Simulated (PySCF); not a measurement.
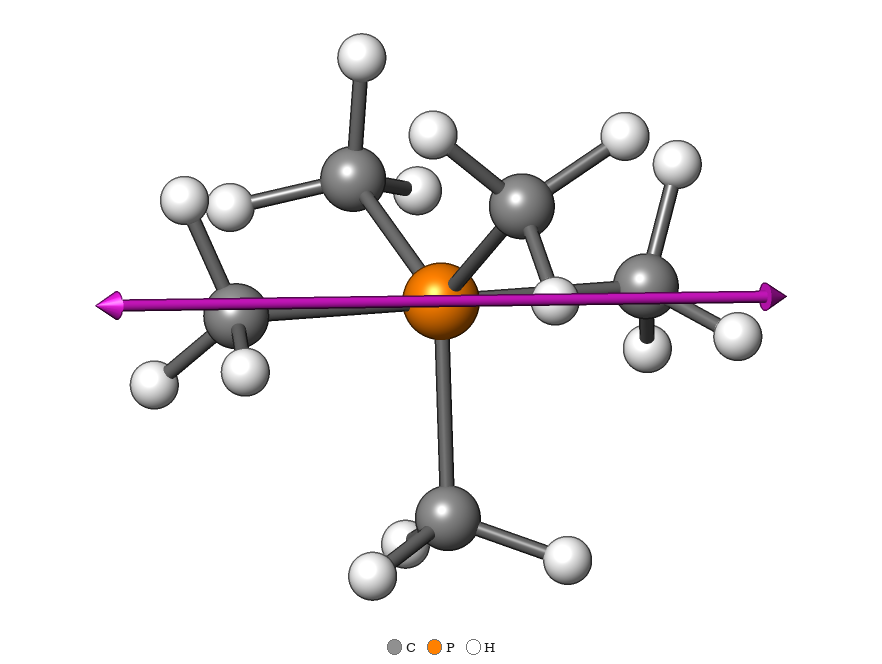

The double arrow shows the direction of the transition dipole to excited singlet state 4 (its length means nothing). The geometry was computed by an optimisation with GFN2-xTB. No frequency run is at hand to confirm it as a minimum. Method: TDDFT CAM-B3LYP/def2-SVPD, vertical, gas phase, core orbitals frozen in the response (PySCF 2.14.0).

Question. Give its energy, strength and character.

Answer. 6.34 eV (196 nm), oscillator strength 0.090, mainly HOMO → LUMO+3 (weight 0.96); transition dipole 1.93 D.

The geometry is semi-empirical. Around P such bond lengths and angles can be off by a tenth of an ångström or more and by several degrees, and values that hang on the shape move with them.

Run time: the TDDFT CAM-B3LYP/def2-SVPD run behind this (21 atoms in its input) took 2.2 min of wall time on one thread (processor not recorded).
